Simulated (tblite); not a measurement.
AlHSeF2: geometry relaxation

- system: AlHSeF2
- method: GFN2-xTB, R-SCC (tblite 0.8.0)

The geometry comes from this level: PBE0-D4/def2-TZVP.

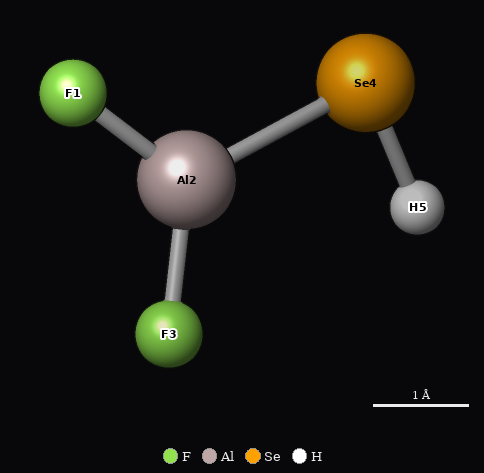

**Figure 1.** The input geometry (ball-and-stick view, seen at a tilt; atoms are numbered from 1 in the order of the input). Sticks mark near contacts.

The input (script.py):
```python
# GFN2-xTB geometry optimisation
import json
import numpy as np
from tblite.interface import Calculator
from tblite.interface import symbols_to_numbers
from scipy.optimize import minimize

symbols = list(map(str, np.loadtxt("input.xyz", skiprows=2, usecols=0, dtype=str, ndmin=1)))
numbers = np.array(symbols_to_numbers(symbols))
positions = np.loadtxt("input.xyz", skiprows=2, usecols=(1, 2, 3), ndmin=2) / 0.5291772

xtb = Calculator("GFN2-xTB", numbers, positions, charge=0, uhf=0)
xtb.set("verbosity", 0)
xtb.set("accuracy", 0.01)
last, frames, energies, grads = [None], [], [], []

def fun(x):
    xtb.update(x.reshape(-1, 3))
    last[0] = xtb.singlepoint(last[0])
    return float(last[0].get('energy')), last[0].get('gradient').ravel()

def show(x):
    e, g = fun(x)
    frames.append(x.reshape(-1, 3).tolist())
    energies.append(e)
    grads.append(g.reshape(-1, 3).tolist())
    print(f"{len(energies) - 1:4d} {e:16.9f} {np.abs(g).max():12.3e} {np.linalg.norm(g):12.3e}")

print("step      energy/Eh       max grad     grad norm")
show(positions.ravel())
opt = minimize(fun, positions.ravel(), jac=True, method="BFGS", callback=show, options={"gtol": 3e-05, "maxiter": 500})
print("converged:", opt.success, "-", opt.message)
fun(opt.x)
result = last[0]
final = opt.x.reshape(-1, 3)
print("final geometry (angstrom)")
for s, p in zip(symbols, final * 0.529177210903):
    print(f"{s:<2} {p[0]:12.6f} {p[1]:12.6f} {p[2]:12.6f}")
print(f"E(total): {result.get('energy'):.8f} Eh")
eps = np.atleast_2d(result.get("orbital-energies")) * 27.211386
occ = np.atleast_2d(result.get("orbital-occupations"))
filled = occ.sum(axis=0) if eps.shape[0] == 1 else occ[0]
homo = np.nonzero(filled > 0.5)[0].max()
print(f"HOMO {eps[0, homo]:.4f} eV")
if homo + 1 < eps.shape[1]:
    print(f"LUMO {eps[0, homo + 1]:.4f} eV, gap {eps[0, homo + 1] - eps[0, homo]:.4f} eV")
mu = result.get("dipole") * 2.541746
print(f"|mu|: {np.linalg.norm(mu):.4f} D, components " + " ".join(f"{c:.4f}" for c in mu))
q = result.get("charges")
print("Charges:", " ".join(f"{s}{i + 1}={c:+.4f}" for i, (s, c) in enumerate(zip(symbols, q))))
out = {k: np.asarray(result.get(k)).tolist() for k in ("energy", "gradient", "charges", "dipole", "orbital-energies", "orbital-occupations")}
out.update(symbols=symbols, positions=(positions * 0.529177210903).tolist(), final=final.tolist(), frames=frames, step_energies=energies, grads=grads, success=bool(opt.success))
json.dump(out, open("results.json", "w"))
```

File input.xyz:
```
5
start geometry
F      0.820000    -0.356200     2.013500
Al     0.406700    -0.281200     0.431800
F      1.229200    -1.192000    -0.652600
Se    -1.302500     1.088600    -0.219800
H     -1.103600     0.667100    -1.614300
```

Run as:
```bash
python script.py
```

Output:
```
step      energy/Eh       max grad     grad norm
   0    -14.422787268    7.099e-03    1.557e-02
   1    -14.422983462    5.613e-03    9.864e-03
   2    -14.423129304    2.036e-03    3.930e-03
   3    -14.423143894    1.524e-03    3.353e-03
   4    -14.423167247    1.563e-03    2.726e-03
   5    -14.423192913    2.573e-03    3.836e-03
   6    -14.423214174    2.807e-03    4.586e-03
   7    -14.423249943    2.600e-03    4.757e-03
   8    -14.423298206    1.655e-03    3.412e-03
   9    -14.423312267    7.303e-04    1.420e-03
  10    -14.423314782    2.300e-04    4.512e-04
  11    -14.423315160    1.685e-04    3.424e-04
  12    -14.423315328    1.549e-04    3.468e-04
  13    -14.423315627    1.464e-04    3.580e-04
  14    -14.423316149    1.499e-04    3.804e-04
  15    -14.423316970    1.911e-04    4.213e-04
  16    -14.423317731    2.153e-04    4.467e-04
  17    -14.423318066    1.740e-04    3.846e-04
  18    -14.423318368    1.835e-04    2.925e-04
  19    -14.423318516    1.626e-04    2.600e-04
  20    -14.423318705    1.092e-04    2.664e-04
  21    -14.423318906    1.748e-04    3.140e-04
  22    -14.423319149    2.113e-04    3.743e-04
  23    -14.423319455    2.068e-04    4.157e-04
  24    -14.423319892    1.958e-04    4.118e-04
  25    -14.423320367    1.682e-04    3.150e-04
  26    -14.423320646    9.549e-05    1.479e-04
  27    -14.423320710    2.371e-05    3.791e-05
converged: True - Optimization terminated successfully.
final geometry (angstrom)
F      0.863330    -0.392884     2.020941
Al     0.385801    -0.259158     0.453186
F      1.216233    -1.177263    -0.635113
Se    -1.307653     1.087170    -0.256004
H     -1.107912     0.668435    -1.624410
E(total): -14.42332071 Eh
HOMO -11.3034 eV
LUMO -7.8049 eV, gap 3.4985 eV
|mu|: 1.6655 D, components -0.9311 0.5857 -1.2506
Charges: F1=-0.2507 Al2=+0.4939 F3=-0.2624 Se4=-0.1435 H5=+0.1627
```

Trajectory as extended XYZ (Å, eV, eV/Å), 28 frames, from step=0 to step=27:
```
5
Properties=species:S:1:pos:R:3:forces:R:3 step=0 energy=-392.46404
F     0.8200   -0.3562    2.0135    0.1365  -0.0834   0.1966
Al    0.4067   -0.2812    0.4318   -0.3426   0.3006   0.0151
F     1.2292   -1.1920   -0.6526    0.1371  -0.1445  -0.1410
Se   -1.3025    1.0886   -0.2198    0.1568  -0.2012  -0.3650
H    -1.1036    0.6671   -1.6143   -0.0878   0.1285   0.2944
5
Properties=species:S:1:pos:R:3:forces:R:3 step=1 energy=-392.46937
F     0.8214   -0.3571    2.0155    0.1086  -0.0745   0.1114
Al    0.4032   -0.2781    0.4320   -0.1795   0.1587   0.0147
F     1.2306   -1.1935   -0.6541    0.0570  -0.0567  -0.0402
Se   -1.3009    1.0865   -0.2236    0.0848  -0.1250  -0.2887
H    -1.1045    0.6684   -1.6113   -0.0709   0.0976   0.2028
5
Properties=species:S:1:pos:R:3:forces:R:3 step=2 energy=-392.47334
F     0.8245   -0.3592    2.0188    0.0619  -0.0581  -0.0232
Al    0.3979   -0.2734    0.4324    0.0521  -0.0380   0.0416
F     1.2323   -1.1952   -0.6553   -0.0465   0.0563   0.0872
Se   -1.2984    1.0829   -0.2318   -0.0323   0.0097  -0.1047
H    -1.1065    0.6712   -1.6054   -0.0352   0.0302  -0.0010
5
Properties=species:S:1:pos:R:3:forces:R:3 step=3 energy=-392.47374
F     0.8255   -0.3600    2.0189    0.0605  -0.0565  -0.0212
Al    0.3979   -0.2733    0.4329    0.0406  -0.0277   0.0432
F     1.2320   -1.1948   -0.6546   -0.0399   0.0490   0.0784
Se   -1.2985    1.0826   -0.2337   -0.0321   0.0165  -0.0652
H    -1.1071    0.6718   -1.6049   -0.0291   0.0187  -0.0353
5
Properties=species:S:1:pos:R:3:forces:R:3 step=4 energy=-392.47438
F     0.8275   -0.3618    2.0188    0.0613  -0.0542  -0.0040
Al    0.3982   -0.2734    0.4341   -0.0013   0.0082   0.0400
F     1.2312   -1.1937   -0.6526   -0.0190   0.0258   0.0508
Se   -1.2990    1.0825   -0.2368   -0.0211   0.0174  -0.0065
H    -1.1082    0.6727   -1.6049   -0.0200   0.0028  -0.0804
5
Properties=species:S:1:pos:R:3:forces:R:3 step=5 energy=-392.47507
F     0.8318   -0.3656    2.0187    0.0616  -0.0491   0.0253
Al    0.3984   -0.2732    0.4367   -0.0648   0.0616   0.0295
F     1.2297   -1.1918   -0.6490    0.0127  -0.0095   0.0082
Se   -1.3000    1.0826   -0.2416   -0.0025   0.0147   0.0693
H    -1.1102    0.6743   -1.6062   -0.0070  -0.0177  -0.1323
5
Properties=species:S:1:pos:R:3:forces:R:3 step=6 energy=-392.47565
F     0.8360   -0.3692    2.0189    0.0580  -0.0435   0.0392
Al    0.3980   -0.2723    0.4390   -0.0922   0.0838   0.0197
F     1.2287   -1.1903   -0.6459    0.0269  -0.0256  -0.0129
Se   -1.3009    1.0828   -0.2448    0.0072   0.0115   0.0983
H    -1.1119    0.6753   -1.6087    0.0001  -0.0261  -0.1443
5
Properties=species:S:1:pos:R:3:forces:R:3 step=7 energy=-392.47663
F     0.8429   -0.3750    2.0196    0.0474  -0.0332   0.0456
Al    0.3965   -0.2703    0.4428   -0.1051   0.0928   0.0070
F     1.2272   -1.1882   -0.6412    0.0353  -0.0359  -0.0292
Se   -1.3021    1.0832   -0.2490    0.0149   0.0069   0.1103
H    -1.1146    0.6767   -1.6136    0.0075  -0.0306  -0.1337
5
Properties=species:S:1:pos:R:3:forces:R:3 step=8 energy=-392.47794
F     0.8552   -0.3855    2.0212    0.0208  -0.0127   0.0309
Al    0.3928   -0.2661    0.4493   -0.0828   0.0711  -0.0067
F     1.2250   -1.1848   -0.6333    0.0300  -0.0321  -0.0335
Se   -1.3042    1.0839   -0.2549    0.0167   0.0008   0.0851
H    -1.1191    0.6787   -1.6236    0.0154  -0.0271  -0.0758
5
Properties=species:S:1:pos:R:3:forces:R:3 step=9 energy=-392.47832
F     0.8604   -0.3898    2.0221    0.0043  -0.0026   0.0076
Al    0.3906   -0.2636    0.4518   -0.0376   0.0315  -0.0083
F     1.2244   -1.1838   -0.6305    0.0114  -0.0127  -0.0154
Se   -1.3050    1.0844   -0.2561    0.0077  -0.0001   0.0364
H    -1.1206    0.6792   -1.6287    0.0141  -0.0161  -0.0203
5
Properties=species:S:1:pos:R:3:forces:R:3 step=10 energy=-392.47839
F     0.8602   -0.3897    2.0222    0.0013  -0.0019  -0.0032
Al    0.3900   -0.2632    0.4515   -0.0118   0.0095  -0.0060
F     1.2247   -1.1841   -0.6309   -0.0002   0.0000  -0.0012
Se   -1.3048    1.0845   -0.2550    0.0002   0.0013   0.0076
H    -1.1202    0.6787   -1.6292    0.0105  -0.0088   0.0028
5
Properties=species:S:1:pos:R:3:forces:R:3 step=11 energy=-392.47840
F     0.8595   -0.3891    2.0221    0.0017  -0.0028  -0.0063
Al    0.3900   -0.2632    0.4510   -0.0038   0.0029  -0.0033
F     1.2248   -1.1843   -0.6315   -0.0037   0.0038   0.0033
Se   -1.3047    1.0845   -0.2543   -0.0030   0.0025  -0.0012
H    -1.1198    0.6784   -1.6287    0.0087  -0.0064   0.0074
5
Properties=species:S:1:pos:R:3:forces:R:3 step=12 energy=-392.47840
F     0.8592   -0.3888    2.0220    0.0020  -0.0032  -0.0070
Al    0.3899   -0.2632    0.4508   -0.0014   0.0012  -0.0013
F     1.2248   -1.1844   -0.6317   -0.0042   0.0044   0.0040
Se   -1.3047    1.0845   -0.2540   -0.0043   0.0032  -0.0034
H    -1.1195    0.6782   -1.6284    0.0080  -0.0058   0.0077
5
Properties=species:S:1:pos:R:3:forces:R:3 step=13 energy=-392.47841
F     0.8590   -0.3887    2.0217    0.0022  -0.0034  -0.0071
Al    0.3898   -0.2631    0.4505    0.0009  -0.0004   0.0013
F     1.2248   -1.1843   -0.6318   -0.0044   0.0046   0.0037
Se   -1.3047    1.0846   -0.2538   -0.0058   0.0042  -0.0054
H    -1.1190    0.6779   -1.6280    0.0071  -0.0051   0.0075
5
Properties=species:S:1:pos:R:3:forces:R:3 step=14 energy=-392.47843
F     0.8589   -0.3887    2.0213    0.0025  -0.0034  -0.0063
Al    0.3894   -0.2629    0.4502    0.0036  -0.0022   0.0047
F     1.2247   -1.1842   -0.6318   -0.0043   0.0043   0.0023
Se   -1.3049    1.0848   -0.2536   -0.0077   0.0056  -0.0074
H    -1.1183    0.6773   -1.6275    0.0060  -0.0042   0.0067
5
Properties=species:S:1:pos:R:3:forces:R:3 step=15 energy=-392.47845
F     0.8591   -0.3891    2.0205    0.0027  -0.0030  -0.0031
Al    0.3887   -0.2623    0.4498    0.0066  -0.0041   0.0089
F     1.2243   -1.1838   -0.6316   -0.0037   0.0031  -0.0012
Se   -1.3053    1.0852   -0.2535   -0.0098   0.0071  -0.0092
H    -1.1170    0.6763   -1.6267    0.0043  -0.0031   0.0046
5
Properties=species:S:1:pos:R:3:forces:R:3 step=16 energy=-392.47847
F     0.8600   -0.3901    2.0194    0.0025  -0.0017   0.0032
Al    0.3877   -0.2614    0.4497    0.0077  -0.0049   0.0111
F     1.2236   -1.1831   -0.6309   -0.0026   0.0012  -0.0068
Se   -1.3062    1.0860   -0.2537   -0.0102   0.0075  -0.0087
H    -1.1152    0.6749   -1.6258    0.0025  -0.0021   0.0012
5
Properties=species:S:1:pos:R:3:forces:R:3 step=17 energy=-392.47848
F     0.8608   -0.3908    2.0190    0.0021  -0.0006   0.0067
Al    0.3872   -0.2609    0.4499    0.0056  -0.0035   0.0087
F     1.2232   -1.1827   -0.6305   -0.0023   0.0006  -0.0089
Se   -1.3067    1.0863   -0.2542   -0.0076   0.0058  -0.0059
H    -1.1146    0.6744   -1.6257    0.0023  -0.0023  -0.0005
5
Properties=species:S:1:pos:R:3:forces:R:3 step=18 energy=-392.47849
F     0.8617   -0.3917    2.0189    0.0012   0.0006   0.0091
Al    0.3869   -0.2605    0.4504    0.0014  -0.0008   0.0035
F     1.2228   -1.1823   -0.6301   -0.0028   0.0009  -0.0094
Se   -1.3072    1.0867   -0.2548   -0.0024   0.0021  -0.0013
H    -1.1143    0.6740   -1.6258    0.0026  -0.0028  -0.0018
5
Properties=species:S:1:pos:R:3:forces:R:3 step=19 energy=-392.47849
F     0.8620   -0.3919    2.0191    0.0006   0.0009   0.0084
Al    0.3869   -0.2605    0.4507   -0.0008   0.0006   0.0006
F     1.2226   -1.1821   -0.6302   -0.0038   0.0021  -0.0080
Se   -1.3075    1.0869   -0.2551    0.0012  -0.0007   0.0009
H    -1.1142    0.6739   -1.6260    0.0028  -0.0029  -0.0019
5
Properties=species:S:1:pos:R:3:forces:R:3 step=20 energy=-392.47850
F     0.8622   -0.3921    2.0194   -0.0002   0.0011   0.0054
Al    0.3869   -0.2605    0.4510   -0.0024   0.0017  -0.0014
F     1.2224   -1.1820   -0.6305   -0.0056   0.0041  -0.0051
Se   -1.3077    1.0870   -0.2552    0.0056  -0.0042   0.0025
H    -1.1140    0.6737   -1.6260    0.0026  -0.0027  -0.0015
5
Properties=species:S:1:pos:R:3:forces:R:3 step=21 energy=-392.47850
F     0.8622   -0.3920    2.0197   -0.0010   0.0010   0.0011
Al    0.3869   -0.2605    0.4511   -0.0026   0.0019  -0.0011
F     1.2221   -1.1818   -0.6311   -0.0074   0.0063  -0.0017
Se   -1.3078    1.0872   -0.2552    0.0090  -0.0071   0.0027
H    -1.1135    0.6733   -1.6258    0.0020  -0.0021  -0.0009
5
Properties=species:S:1:pos:R:3:forces:R:3 step=22 energy=-392.47851
F     0.8620   -0.3918    2.0199   -0.0017   0.0007  -0.0038
Al    0.3868   -0.2604    0.4511   -0.0013   0.0013   0.0012
F     1.2216   -1.1814   -0.6319   -0.0088   0.0080   0.0014
Se   -1.3080    1.0874   -0.2551    0.0109  -0.0090   0.0016
H    -1.1127    0.6726   -1.6254    0.0009  -0.0010  -0.0004
5
Properties=species:S:1:pos:R:3:forces:R:3 step=23 energy=-392.47852
F     0.8619   -0.3917    2.0201   -0.0021   0.0003  -0.0078
Al    0.3867   -0.2602    0.4511    0.0009   0.0001   0.0047
F     1.2207   -1.1809   -0.6328   -0.0092   0.0087   0.0035
Se   -1.3081    1.0875   -0.2550    0.0106  -0.0092  -0.0004
H    -1.1115    0.6716   -1.6249   -0.0003   0.0001   0.0000
5
Properties=species:S:1:pos:R:3:forces:R:3 step=24 energy=-392.47853
F     0.8620   -0.3918    2.0204   -0.0020  -0.0002  -0.0101
Al    0.3864   -0.2599    0.4514    0.0034  -0.0014   0.0081
F     1.2193   -1.1798   -0.6339   -0.0078   0.0076   0.0043
Se   -1.3080    1.0876   -0.2550    0.0079  -0.0073  -0.0026
H    -1.1098    0.6703   -1.6242   -0.0015   0.0012   0.0002
5
Properties=species:S:1:pos:R:3:forces:R:3 step=25 energy=-392.47854
F     0.8624   -0.3921    2.0206   -0.0014  -0.0005  -0.0084
Al    0.3860   -0.2595    0.4521    0.0045  -0.0021   0.0086
F     1.2176   -1.1784   -0.6350   -0.0044   0.0044   0.0032
Se   -1.3079    1.0875   -0.2553    0.0032  -0.0034  -0.0036
H    -1.1082    0.6689   -1.6239   -0.0020   0.0016   0.0001
5
Properties=species:S:1:pos:R:3:forces:R:3 step=26 energy=-392.47855
F     0.8630   -0.3926    2.0208   -0.0005  -0.0004  -0.0036
Al    0.3858   -0.2592    0.4528    0.0029  -0.0013   0.0049
F     1.2164   -1.1774   -0.6353   -0.0010   0.0009   0.0010
Se   -1.3077    1.0873   -0.2557   -0.0003  -0.0002  -0.0023
H    -1.1077    0.6683   -1.6241   -0.0012   0.0009  -0.0001
5
Properties=species:S:1:pos:R:3:forces:R:3 step=27 energy=-392.47855
F     0.8633   -0.3929    2.0209   -0.0001  -0.0002  -0.0005
Al    0.3858   -0.2592    0.4532    0.0009  -0.0002   0.0012
F     1.2162   -1.1773   -0.6351    0.0002  -0.0002  -0.0001
Se   -1.3076    1.0872   -0.2560   -0.0007   0.0005  -0.0006
H    -1.1079    0.6684   -1.6244   -0.0003   0.0002  -0.0001
```

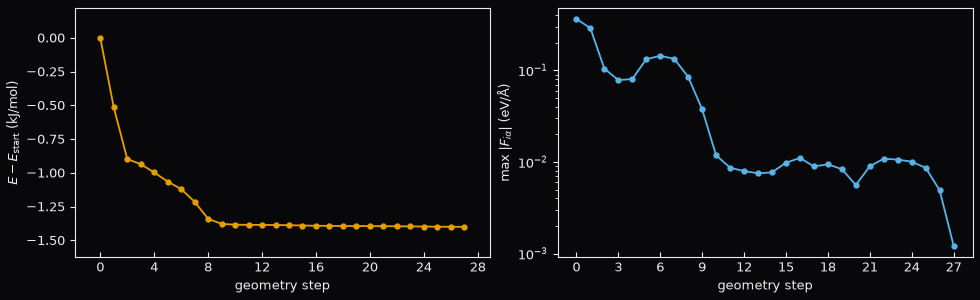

**Figure 2.** Progress of the relaxation, step by step (steps are counted from 0).

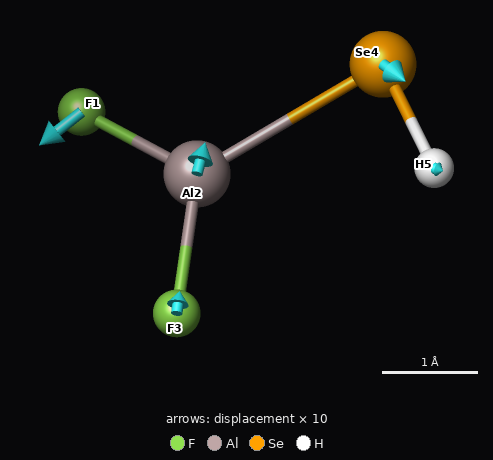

**Figure 3.** The starting structure with the displacements as teal arrows, magnified 10 times (ball-and-stick view, seen at a tilt). The two geometries are laid on each other by the best rigid fit. Over 27 geometry steps the energy falls by 1.40 kJ/mol. The largest force component goes from 0.37 to 0.0012 eV/Å. The largest move after the best rigid fit is that of F1, 0.057 Å. Largest moves by element: F 0.057 Å, Al 0.037 Å, Se 0.037 Å, H 0.011 Å. Distances before and after: Se4–H5 1.470 → 1.445 Å, Al2–F3 1.638 → 1.648 Å, Al2–Se4 2.285 → 2.277 Å, F1–Al2 1.637 → 1.644 Å. Among the angles that change: F1–Al2–Se4 119.5° → 124.1°, F1–Al2–F3 119.2° → 116.0°. (Atoms are counted from 1 in the order of the input.)

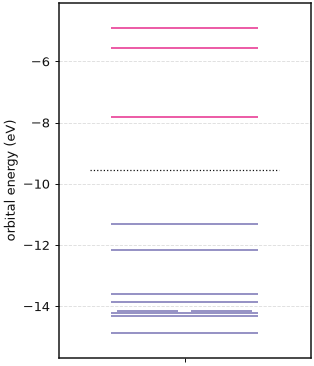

**Figure 4.** Orbital energies near the frontier; the dotted line parts filled from empty levels, and levels within 0.02 eV of each other stand side by side. Highest filled −11.30 eV, lowest empty −7.80 eV, 3.50 eV apart.

Key numbers:

```json
{"quantity": "outcome", "value": "converged"}
{"quantity": "total energy", "value": "−14.423321 hartree"}
{"quantity": "basis functions", "value": "27"}
{"quantity": "largest force", "value": "0.002 eV/Å"}
{"quantity": "HOMO", "value": "−11.30 eV"}
{"quantity": "LUMO", "value": "−7.80 eV"}
{"quantity": "dipole moment", "value": "1.67 D"}
{"quantity": "hardware", "value": "1 thread of Intel Xeon @ 2.70GHz, 189 GiB of memory available, shared host"}
{"quantity": "wall time", "value": "0.65 s"}
{"quantity": "peak memory", "value": "0.08 GiB"}
```
